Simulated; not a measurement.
# Does disorder add resistance in series? Ru(0001) layers with 75 % Al

Two lengths of the disordered region are known. What area resistance does the third give?

Set-up. Plane waves with PAW datasets at their recommended cutoffs (420 eV for most), Fermi-Dirac smearing; ballistic transmission by layer matching. The area resistance is RA = A (h/2e²)(1/T − 1/N), with T the zone-mean transmission per spin and N the lead's channels, both averaged over a few energies near the Fermi level; for magnets each spin is taken apart, with h/e², and the two conduct in parallel. Lateral cell 2x2, PBE, a fresh random draw for each length.

The runs, with one result withheld:

| length (Å) | channels N | RA (fΩ m²) |
| --- | --- | --- |
| 4.28 | 5.460 | 1.54 |
| 12.8 | 5.427 | 4.27 |
| 21.4 | 5.460 | ? |

**Estimate by hand.**

Ohm's law makes RA linear in the length: the slope is (4.27 − 1.54)/(12.8 − 4.28) = 0.319 fΩ m² per Å, or 319 µΩ cm. Then 4.27 + 0.319 × 8.56. Predicted: 7.00 fΩ m².

Check against the run:

4.78 fΩ m², so the prediction is 46 % too high. The three lengths together give 189 µΩ cm. Single draws scatter; these runs don't part the causes of the miss, and leave the question open.

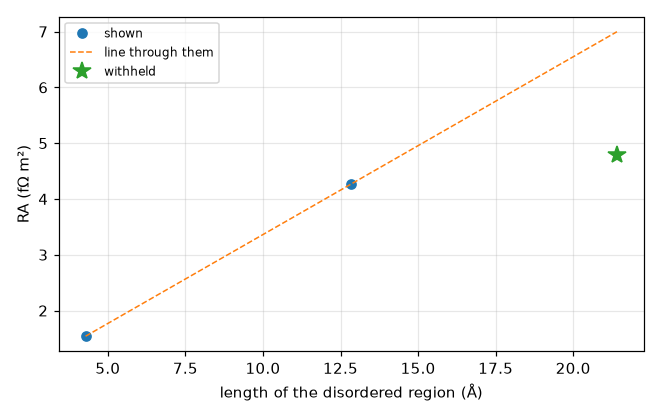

Area resistance against length.

Caveats: The scatterers repeat sideways with the small cell. The slope is a raw one; a model of isotropic scattering puts it 1.00 times the bulk value over these lengths. Atoms sit unrelaxed on the host's lattice, and the pair may not mix at random in practice.

Measured cost of this study's runs, whether or not they are used above (SCF and transmission, PBE, k-mesh 5×5×1, cutoff 420 eV), all on 4 threads of Arm Neoverse V1, shared host:

| formula | atoms | wall time |
| --- | --- | --- |
| AlRu7 | 48 | 4.6 min |
| Al9Ru23 | 64 | 16 min |
| Al3Ru5 | 80 | 21 min |
